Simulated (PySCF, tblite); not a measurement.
# C4H10BN: geometry, infrared bands and NMR shifts

What infrared bands and NMR shifts should C4H10BN (`CBNC1CC1`) show?

Computed with tblite 0.8.0 and PySCF 2.14.0, with density-fitted response routines of our own, on a single molecule in the gas phase. Atoms are numbered from 0 throughout.

### Step 1. The starting structure

16 atoms, charge 0, multiplicity 1; geometry from: force field or distance geometry start.

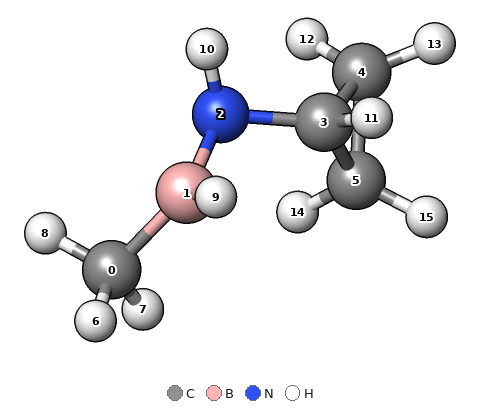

As it starts; carbon grey, boron pink, nitrogen blue, hydrogen white, atoms numbered; sticks join atoms by distance.

### Step 2. Relaxing the molecule with GFN2-xTB

The job: settings as JSON, then the geometry in Å.

```
{"job": {"kind": "relax", "xc": "GFN2-xTB", "basis": "xTB"}, "charge": 0, "multiplicity": 1}
C      2.476200     0.656400     0.169100
B      1.416800    -0.496700     0.431900
N      0.273800    -0.726400    -0.524400
C     -0.991800    -0.551500     0.190800
C     -2.164900    -0.274800    -0.715500
C     -1.576200     0.842800     0.118400
H      3.232000     0.672700     0.971000
H      1.945900     1.639800     0.155100
H      2.969400     0.485600    -0.806100
H      1.536500    -1.191900     1.399800
H      0.315400    -1.720000    -0.843600
H     -1.217900    -1.201100     1.084900
H     -1.925800    -0.196700    -1.794700
H     -3.138500    -0.645600    -0.355900
H     -0.968000     1.586100    -0.450200
H     -2.190400     1.130100     1.011400
```

The run is started by

```console
> OMP_NUM_THREADS=1 python probes_run.py task.json out
```

This one command runs all jobs of the session in turn.

The program printed:

```text
step      E/eV     max force
  0    -483.42857    1.570
  1    -483.58543    1.001
  2    -483.70867    0.433
  3    -483.71974    0.314
  4    -483.73757    0.302
  5    -483.74546    0.276
  6    -483.75163    0.151
  7    -483.75376    0.111
  8    -483.75558    0.108
  9    -483.75732    0.119
 10    -483.75963    0.148
 11    -483.76276    0.174
 12    -483.76735    0.190
 13    -483.77433    0.248
 14    -483.78674    0.422
 15    -483.79589    1.286
 16    -483.82437    0.440
 17    -483.86116    0.675
 18    -483.88759    1.698
 19    -483.94856    0.982
 20    -484.00375    0.927
 21    -484.09889    1.547
 22    -484.16797    2.125
 23    -484.24891    0.760
 24    -484.31513    0.865
 25    -484.34614    0.845
 26    -484.39248    0.914
 27    -484.42337    0.433
 28    -484.46730    0.464
 29    -484.50012    0.572
 30    -484.51658    0.536
 31    -484.53033    0.672
 32    -484.54495    0.350
 33    -484.56157    0.311
 34    -484.57198    0.246
 35    -484.58098    0.244
 36    -484.59888    0.353
 37    -484.62180    0.333
 38    -484.64175    0.333
 39    -484.65422    0.292
 40    -484.66407    0.245
 41    -484.67815    0.345
 42    -484.70072    0.398
 43    -484.72729    0.455
 44    -484.74949    0.485
 45    -484.76848    0.371
 46    -484.78666    0.417
 47    -484.81017    0.460
 48    -484.83489    0.379
 49    -484.84939    0.266
 50    -484.86107    0.265
 51    -484.87006    0.222
 52    -484.87765    0.227
 53    -484.88463    0.216
 54    -484.89004    0.157
 55    -484.89439    0.135
 56    -484.89798    0.125
 57    -484.90040    0.144
 58    -484.90219    0.105
 59    -484.90382    0.093
 60    -484.90494    0.066
 61    -484.90555    0.061
 62    -484.90591    0.055
 63    -484.90633    0.053
 64    -484.90682    0.064
 65    -484.90726    0.050
 66    -484.90760    0.039
 67    -484.90786    0.036
 68    -484.90812    0.033
 69    -484.90838    0.036
 70    -484.90868    0.050
 71    -484.90905    0.059
 72    -484.90958    0.063
 73    -484.91042    0.069
 74    -484.91172    0.087
 75    -484.91348    0.107
 76    -484.91545    0.109
 77    -484.91758    0.105
 78    -484.91983    0.112
 79    -484.92238    0.123
 80    -484.92454    0.122
 81    -484.92651    0.112
 82    -484.92797    0.127
 83    -484.92939    0.085
 84    -484.93066    0.066
 85    -484.93155    0.062
 86    -484.93229    0.068
 87    -484.93292    0.058
 88    -484.93355    0.063
 89    -484.93420    0.064
 90    -484.93494    0.060
 91    -484.93577    0.069
 92    -484.93671    0.060
 93    -484.93759    0.061
 94    -484.93835    0.073
 95    -484.93897    0.072
 96    -484.93990    0.071
 97    -484.94111    0.089
 98    -484.94284    0.097
 99    -484.94446    0.096
100    -484.94555    0.078
101    -484.94615    0.081
102    -484.94668    0.071
103    -484.94752    0.060
104    -484.94843    0.057
105    -484.94916    0.054
106    -484.94951    0.052
107    -484.94976    0.040
108    -484.94998    0.026
109    -484.95024    0.027
110    -484.95041    0.029
111    -484.95057    0.029
112    -484.95068    0.028
113    -484.95078    0.021
114    -484.95087    0.020
115    -484.95098    0.025
116    -484.95107    0.022
117    -484.95114    0.022
118    -484.95120    0.020
119    -484.95127    0.021
120    -484.95134    0.027
121    -484.95141    0.032
122    -484.95148    0.031
123    -484.95161    0.034
124    -484.95186    0.041
125    -484.95226    0.055
126    -484.95267    0.059
127    -484.95304    0.049
128    -484.95335    0.048
129    -484.95366    0.047
130    -484.95419    0.066
131    -484.95492    0.088
132    -484.95582    0.100
133    -484.95690    0.072
134    -484.95717    0.209
135    -484.95794    0.139
136    -484.95874    0.057
137    -484.95903    0.080
138    -484.95934    0.064
139    -484.95979    0.062
140    -484.96004    0.067
141    -484.96047    0.038
142    -484.96068    0.091
143    -484.96114    0.083
144    -484.96141    0.054
145    -484.96165    0.069
146    -484.96182    0.042
147    -484.96197    0.031
148    -484.96216    0.020
149    -484.96228    0.024
150    -484.96237    0.021
151    -484.96237    0.052
152    -484.96249    0.018
153    -484.96254    0.013
154    -484.96259    0.010
155    -484.96261    0.008
```

Step by step: (not every step is listed)

| step | energy from step 0 (eV) | largest force (eV/Å) |
| --- | --- | --- |
| 0 | 0.0000 | 1.5697 |
| 1 | -0.1569 | 1.0014 |
| 2 | -0.2801 | 0.4331 |
| 3 | -0.2912 | 0.3139 |
| 4 | -0.3090 | 0.3018 |
| 5 | -0.3169 | 0.2762 |
| 6 | -0.3231 | 0.1512 |
| 7 | -0.3252 | 0.1105 |
| 8 | -0.3270 | 0.1081 |
| 22 | -0.7394 | 2.1250 |
| 36 | -1.1703 | 0.3532 |
| 50 | -1.4325 | 0.2647 |
| 64 | -1.4783 | 0.0640 |
| 78 | -1.4913 | 0.1118 |
| 92 | -1.5081 | 0.0600 |
| 106 | -1.5209 | 0.0525 |
| 120 | -1.5228 | 0.0267 |
| 134 | -1.5286 | 0.2095 |
| 148 | -1.5336 | 0.0202 |
| 150 | -1.5338 | 0.0207 |
| 151 | -1.5338 | 0.0516 |
| 152 | -1.5339 | 0.0175 |
| 153 | -1.5340 | 0.0127 |
| 154 | -1.5340 | 0.0101 |
| 155 | -1.5340 | 0.0079 |

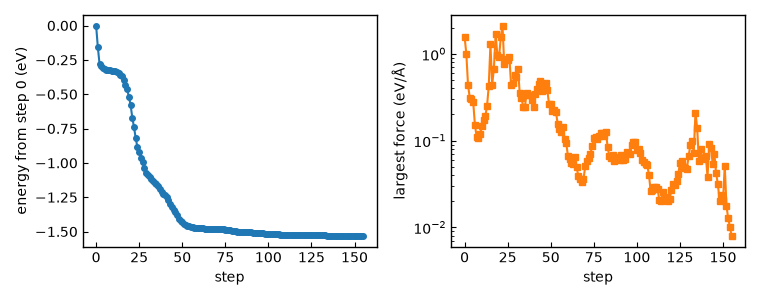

Energy and largest force along the relaxation.

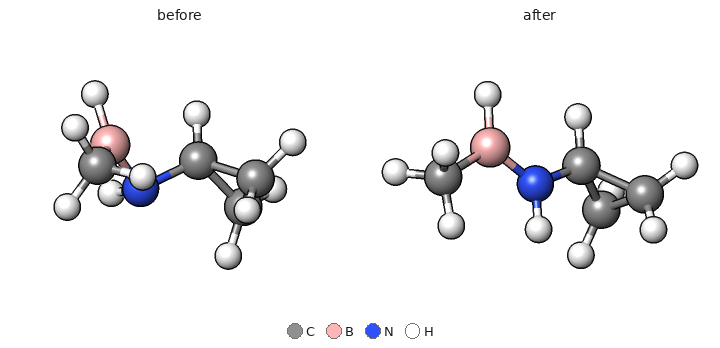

The geometry before (left) and after (right).

Distances of close pairs at the start and the end, largest changes first:

| bond | before (Å) | after (Å) | change (Å) |
| --- | --- | --- | --- |
| B1–N2 | 1.508 | 1.382 | -0.126 |
| C3–H11 | 1.128 | 1.082 | -0.046 |
| C5–H15 | 1.121 | 1.079 | -0.043 |
| N2–C3 | 1.464 | 1.423 | -0.041 |
| C5–H14 | 1.116 | 1.080 | -0.036 |
| N2–H10 | 1.044 | 1.011 | -0.033 |
| C0–H7 | 1.117 | 1.089 | -0.029 |
| C4–H12 | 1.108 | 1.080 | -0.028 |

The final coordinates are the input of the step that follows.

### Step 3. Infrared spectrum with GFN2-xTB

The job: settings as JSON, then the geometry in Å.

```
{"job": {"kind": "ir", "xc": "GFN2-xTB", "basis": "xTB"}, "charge": 0, "multiplicity": 1}
C      2.840162     0.217694     0.024300
B      1.445537    -0.192727     0.655715
N      0.277163     0.043469    -0.044269
C     -1.055774    -0.250074     0.359369
C     -2.073270    -0.689078    -0.654383
C     -2.179497     0.670486    -0.021970
H      3.488982    -0.649550    -0.086951
H      3.372666     0.910840     0.673378
H      2.752142     0.686777    -0.953662
H      1.375550    -0.696286     1.714011
H      0.308411     0.475850    -0.958060
H     -1.087745    -0.708404     1.339029
H     -1.767960    -0.741524    -1.688716
H     -2.789381    -1.445974    -0.375113
H     -1.945832     1.530184    -0.632502
H     -2.968750     0.847261     0.691758
```

The program printed:

```text
mode    cm-1     km/mol
  1      63.3      0.19
  2     103.7      5.25
  3     135.8      2.18
  4     164.8      0.54
  5     391.2      3.22
  6     400.7      0.71
  7     407.2      1.24
  8     621.3     74.77
  9     776.1     27.59
 10     784.5      1.71
 11     808.0      3.61
 12     849.8      0.10
 13     882.1     99.59
 14     888.9      2.06
 15     956.0     19.34
 16     988.3     18.09
 17    1010.9      1.21
 18    1060.6      1.41
 19    1064.0     11.35
 20    1090.3     47.22
 21    1092.1      0.13
 22    1152.1      0.05
 23    1161.2     19.09
 24    1245.3      0.29
 25    1290.0     10.16
 26    1351.5     30.40
 27    1396.5     24.55
 28    1436.3      0.02
 29    1471.0     81.96
 30    1499.3    187.36
 31    1502.9      0.17
 32    1518.6     72.16
 33    2603.0    174.58
 34    3011.5     47.63
 35    3019.6     71.25
 36    3028.2     24.93
 37    3060.7     15.91
 38    3085.9     21.77
 39    3089.4     18.31
 40    3096.5     16.16
 41    3113.2     67.16
 42    3415.3      6.42
```

The strongest bands and the atoms that carry them (share of the mass-weighted mode):

| cm⁻¹ | km/mol | atoms |
| --- | --- | --- |
| 621 | 74.8 | H10 27 %, N2 21 %, H9 19 % |
| 882 | 99.6 | B1 24 %, H6 20 %, H9 19 %, H7 18 % |
| 1471 | 82.0 | H14 13 %, H12 13 %, H15 13 %, H13 13 % |
| 1499 | 187.4 | N2 18 %, C3 16 %, H7 10 %, H6 10 % |
| 1519 | 72.2 | H6 27 %, H7 27 %, H8 12 %, N2 11 % |
| 2603 | 174.6 | H9 92 % |
| 3020 | 71.2 | H8 69 %, H7 13 % |
| 3113 | 67.2 | H15 32 %, H13 29 %, H12 15 %, H14 12 % |

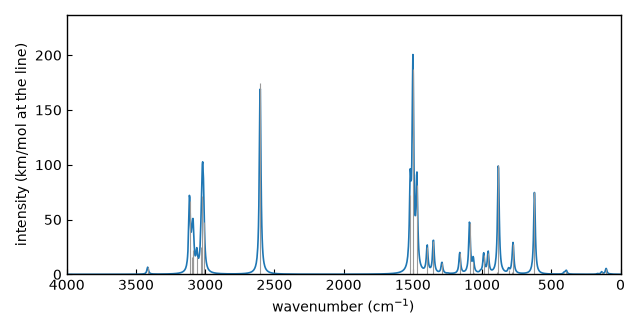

The infrared spectrum from these modes, unscaled. Lines are broadened to a width of 14 cm⁻¹ (Lorentzian).

### Step 4. Nuclear shieldings: PBE0/pcSseg-1

Same as in step 3 but for these lines:

```diff
@@ -1,2 +1,2 @@
-{"job": {"kind": "ir", "xc": "GFN2-xTB", "basis": "xTB"}, "charge": 0, "multiplicity": 1}
+{"job": {"kind": "nmr", "xc": "PBE0", "basis": "pcSseg-1"}, "charge": 0, "multiplicity": 1}
 C      2.840162     0.217694     0.024300
```

Level: GIAO PBE0/pcSseg-1 NMR shielding, non-relativistic, gas phase.

The program printed:

```text
coarse grid: 12696 points
cycle   1  E = -237.6458450969  dE =  6.957e-01  |g| = 4.496e-01  |ddm| = 3.346e+00
cycle   2  E = -237.6469960231  dE = -1.151e-03  |g| = 4.614e-01  |ddm| = 7.724e-01
cycle   3  E = -237.7009274501  dE = -5.393e-02  |g| = 3.822e-02  |ddm| = 3.875e-01
cycle   4  E = -237.7011591085  dE = -2.317e-04  |g| = 2.201e-02  |ddm| = 4.622e-02
cycle   5  E = -237.7012607317  dE = -1.016e-04  |g| = 6.720e-03  |ddm| = 1.833e-02
cycle   6  E = -237.7012700648  dE = -9.333e-06  |g| = 1.317e-03  |ddm| = 5.519e-03
final grid: 120752 points
cycle   7  E = -237.7332519881  dE = -4.325e-05  |g| = 8.494e-03  |ddm| = 3.351e-02
cycle   8  E = -237.7332473289  dE =  4.659e-06  |g| = 9.687e-03  |ddm| = 1.462e-02
cycle   9  E = -237.7332704286  dE = -2.310e-05  |g| = 6.690e-04  |ddm| = 7.553e-03
cycle  10  E = -237.7332705244  dE = -9.581e-08  |g| = 2.842e-04  |ddm| = 7.319e-04
cycle  11  E = -237.7332705411  dE = -1.669e-08  |g| = 6.750e-05  |ddm| = 2.078e-04
cycle  12  E = -237.7332705422  dE = -1.056e-09  |g| = 1.527e-05  |ddm| = 6.909e-05
cycle  13  E = -237.7332705422  dE = -5.383e-11  |g| = 4.239e-06  |ddm| = 1.621e-05
converged SCF energy = -237.7332705422

GIAO shielding tensors (ppm)
atom      isotropic    diamagn.    paramagn.     s11        s22        s33       span
  0 C      180.280     252.020     -71.740    168.945    179.136    192.759     23.814
  1 B       61.324     195.265    -133.940     18.928     50.463    114.582     95.655
  2 N      114.763     321.417    -206.655     26.828    154.642    162.817    135.989
  3 C      152.305     240.286     -87.980    114.668    130.911    211.336     96.669
  4 C      177.527     253.969     -76.442    145.703    174.364    212.513     66.810
  5 C      177.516     253.969     -76.453    145.647    174.362    212.539     66.892
  6 H       31.271      29.374       1.897     28.104     28.112     37.598      9.494
  7 H       31.264      29.356       1.908     28.064     28.139     37.588      9.524
  8 H       31.834      32.178      -0.345     27.920     31.272     36.308      8.388
  9 H       26.554      32.059      -5.505     24.908     26.003     28.750      3.841
 10 H       28.279      35.212      -6.933     22.231     29.814     32.792     10.561
 11 H       28.913      30.707      -1.793     22.772     28.228     35.740     12.969
 12 H       31.479      31.590      -0.112     26.232     29.092     39.112     12.880
 13 H       31.041      30.324       0.718     25.349     26.878     40.897     15.549
 14 H       31.474      31.584      -0.110     26.229     29.087     39.106     12.877
 15 H       31.040      30.323       0.718     25.346     26.880     40.894     15.548
```

Wall time 39 s (1 thread of Arm Neoverse N1, shared host); peak memory 0.71 GiB.

Shifts follow as δ = σ(reference) − σ, with reference shieldings (ppm) from runs at the same level and on the same kind of geometry: ¹H TMS 31.72, ¹³C TMS 186.9, ¹⁵N NH3 267.7, ¹¹B BF3·OEt2 100.1. The references are single molecules in the gas phase, so shifts against H2O, NH3, PH3, H3PO4 or CFCl3 are not on the usual liquid scales and can be off by tens of ppm. Atoms listed in one row are averaged.

| atoms | environment | σ (ppm) | δ (ppm) | δ scaled to CDCl3 |
| --- | --- | --- | --- | --- |
| C3 | three-membered-ring carbon | 152.3 | 34.6 | 31.9 |
| C4, C5 | three-membered-ring carbon | 177.5 | 9.4 | 7.3 |
| C0 | methyl carbon bonded to B | 180.3 | 6.6 | 4.6 |
| H9 | hydrogen on a boron bonded to C, N | 26.55 | 5.16 | – |
| H10 | hydrogen on a nitrogen bonded to C, B | 28.28 | 3.44 | – |
| H11 | hydrogen on a three-membered-ring carbon | 28.91 | 2.80 | 2.75 |
| H13, H15 | hydrogen on a three-membered-ring carbon | 31.04 | 0.68 | 0.74 |
| H6, H7, H8 | hydrogen on a methyl carbon bonded to B | 31.46 | 0.26 | 0.35 |
| H12, H14 | hydrogen on a three-membered-ring carbon | 31.48 | 0.24 | 0.33 |
| B1 | boron bonded to C, N, H | 61.3 | 38.7 | – |
| N2 | nitrogen bonded to C, B, H | 114.8 | 153.0 | – |

The scaled column applies a straight-line fit of computed shieldings to shifts measured in CDCl3 (root-mean-square error 0.16 ppm for H, 1.9 ppm for C).

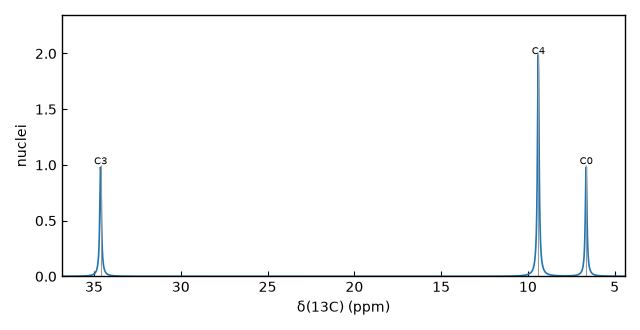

¹³C lines at the computed shifts, without couplings. Lines are broadened to a width of 0.11 ppm (Lorentzian).

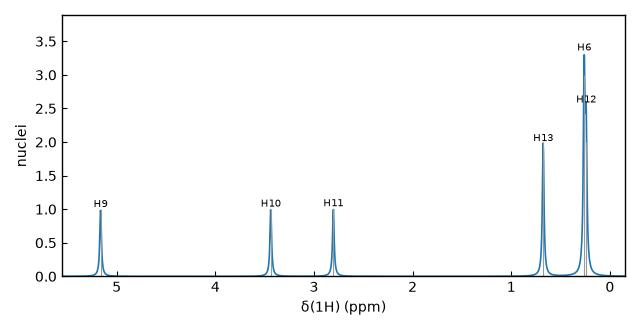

¹H lines at the computed shifts, without couplings. Lines are broadened to a width of 0.02 ppm (Lorentzian).

Charges from the same density, by scheme (e):

| atoms | Mulliken | IAO | Hirshfeld | ESP fit |
| --- | --- | --- | --- | --- |
| C0 | -0.53 | -0.57 | -0.20 | -0.65 |
| B1 | 0.28 | 0.12 | 0.13 | 0.50 |
| N2 | -0.42 | -0.34 | -0.15 | -0.68 |
| C3 | -0.05 | -0.01 | 0.01 | 0.07 |
| C4, C5 | -0.20 | -0.31 | -0.10 | -0.33 |

IAO charges:

C0 -0.57; B1 0.12; N2 -0.34; C3 -0.01; C4 -0.31; C5 -0.31; H6 0.15; H7 0.15; H8 0.13; H9 -0.01; H10 0.25; H11 0.16; H12 0.15; H13 0.15; H14 0.15; H15 0.15

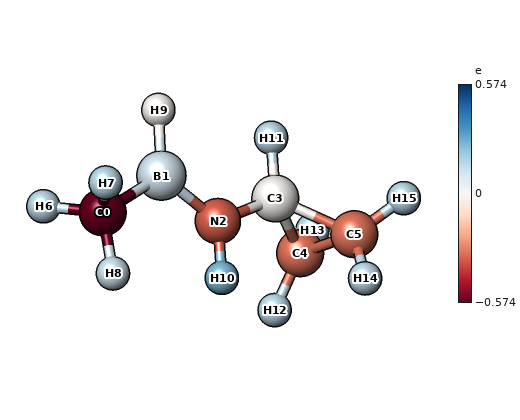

IAO charges, as colours on the atoms.

Mayer bond orders: C0–B1 1.01, B1–N2 1.35, N2–C3 0.97, C3–C4 0.95, C4–C5 0.95, C5–C3 0.95.

Ring of atoms C3, C4, C5: NICS(0) -40.8, NICS(1) -8.1, NICS(1)zz -21.1 ppm (means of both faces).

In rings of three or four atoms NICS is ruled by the nearby σ bonds, so it says little on aromaticity.

The fields below are evaluated on a grid from the run's orbitals.

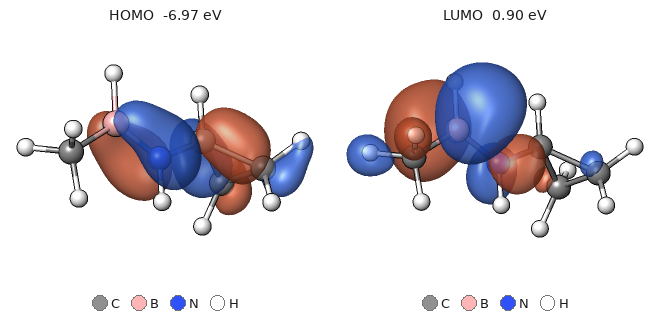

PBE0/pcSseg-1 orbitals near the gap, drawn at the value that encloses 70 % of each; the two colours are the two signs.

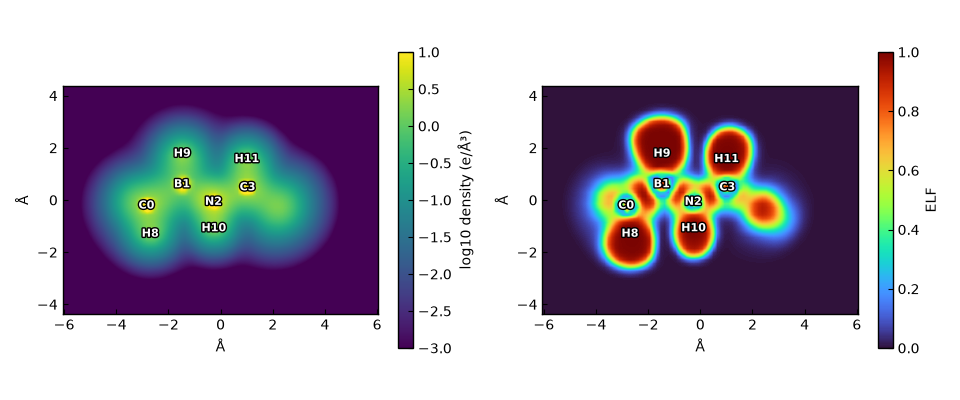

Density (left) and ELF (right) in a plane through or near 8 of the atoms.

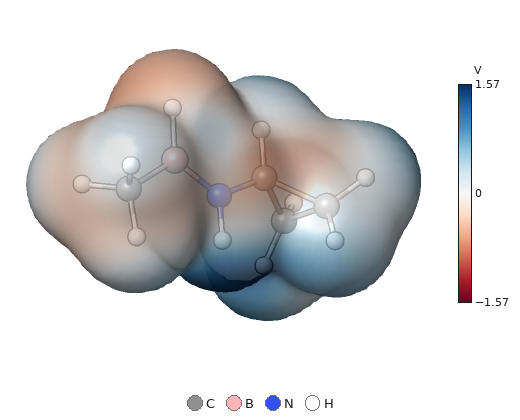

The potential that a unit positive charge feels on the 0.002 e/bohr³ surface, from -0.58 V near N2 to 1.57 V near H10.

### Step 5. Outcome

| quantity | value |
| --- | --- |
| strongest single infrared mode (GFN2-xTB) | 1499 cm⁻¹, 187 km/mol |
| zero-point energy (GFN2-xTB) | 85.9 kcal/mol |
| ¹³C shifts against TMS (PBE0/pcSseg-1, means over atoms taken as alike) | 34.6, 9.4, 6.6 ppm |
| ¹H shifts against TMS (PBE0/pcSseg-1, means over atoms taken as alike) | 5.16, 3.44, 2.80, 0.68, 0.26, 0.24 ppm |
| ¹¹B shifts against BF3·OEt2 (PBE0/pcSseg-1) | 38.7 ppm |
| ¹⁵N shifts against NH3 (PBE0/pcSseg-1) | 153.0 ppm |
| surface potential, least and greatest | -0.58 V and 1.57 V |

The optimisation took 155 steps and gained 1.534 eV; among the close pairs (by a distance rule), B1–N2 changed most, from 1.508 to 1.382 Å. All 42 modes are real, so the xTB geometry is a minimum. GFN2-xTB is a fitted tight-binding method: band positions and strengths are rough. Its intensities can rank the bands wrongly. At PBE0/pcSseg-1: The widest tensor belongs to N2: span 136 ppm, with a paramagnetic part of -207 ppm.
